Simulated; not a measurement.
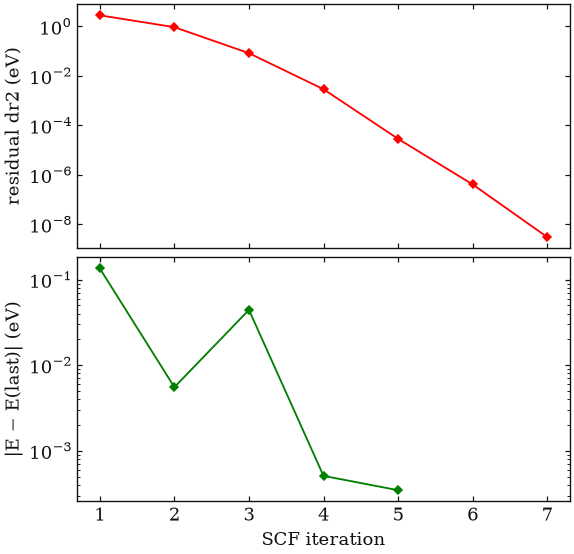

The plot shows the SCF iterations of a calculation: density residual dr2, distance of the Harris–Foulkes energy from its last value. Energy differences below 3 × 10⁻⁶ eV aren't drawn. The starting density is a sum of atomic densities corrected by a trained network.

Cu3O (4 atoms in the cell), run with an electronic-structure code.

```
crystal:
  lattice:
    - [3.34611067, 0.0, 0.0]
    - [-1.67305533, 2.89781684, 0.0]
    - [0.0, 0.0, 1.68312947]
  atoms:
    - { symbol: Cu, position: [0.5, 0.0, 0.5] }
    - { symbol: Cu, position: [0.0, 0.5, 0.5] }
    - { symbol: Cu, position: [0.5, 0.5, 0.5] }
    - { symbol: O, position: [0.0, 0.0, 0.0] }
basis:
  ecutwfc: 420
kpoints:
  mp_grid: { grid: [12, 12, 18] }
hamiltonian:
  xc: pbe
scf:
  occupations: { method: gaussian, width: 0.1 }
  max_iter: 60
output:
  forces: true
  eigenvalues: true
  stress: true
```

Run as:
```bash
dft run input.yaml --threads 1 --pin off --max-ram 2560MiB --backend cpu --events-out ev --progress --plain --runs-dir out
```

How did this run end?

The run converged; it took 7 iterations. The residual falls at every step.

Is anything amiss with this input?

The input holds a fault (a lattice far too small). The SCF closed all the same, which doesn't make the results meaningful for the real system.
